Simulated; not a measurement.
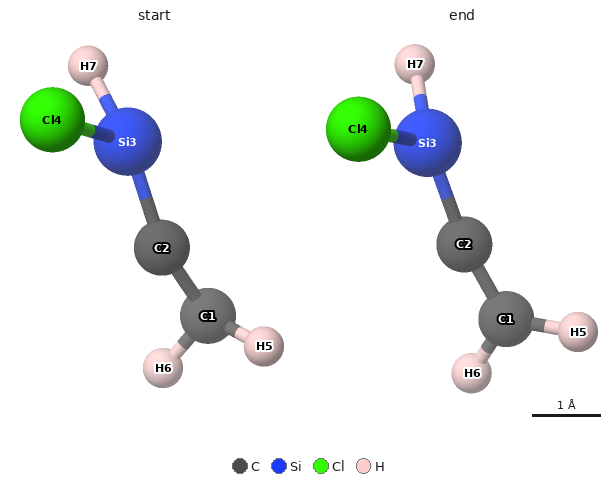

The structure of C$_{2}$H$_{3}$ClSi before (left) and after (right) a relaxation, at one scale.

The picture is a ball-and-stick view, seen from a free direction.



All numbers below come from RKS PBE-D4/def2-SVP. Settings: force threshold 0.03 eV/Å; at most 250 steps.

**What changed between the two?**

The energy falls by 1.405 eV in 13 accepted moves (14 points after the start). The largest force component goes from 5 to 0.022 eV/Å. The line search rejected the trial step at point 13 of the run, counted from 0. The largest move after the best rigid fit is that of H7, 0.34 Å. Largest moves by element: H 0.34 Å, C 0.26 Å, Cl 0.22 Å, Si 0.14 Å. Among the contacts that change: C1–C2 1.442 → 1.323 Å, Si3–H7 1.420 → 1.486 Å, C2–Si3 1.683 → 1.701 Å, C1–H5 1.096 → 1.109 Å. Among the angles between lasting bonds that change: Cl4–Si3–H7 90.5° → 112.2°, C2–Si3–H7 143.2° → 123.2°, C1–C2–Si3 153.1° → 170.3°.

The run behind this (7 atoms in its input) needed 15 s of wall time on 2 threads of Arm Neoverse V2. The command was `dft run in.yaml --threads 2 --pin off --events-out ev --progress --plain --max-ram 4352MiB`. The host was shared with other jobs. The program was a development build.
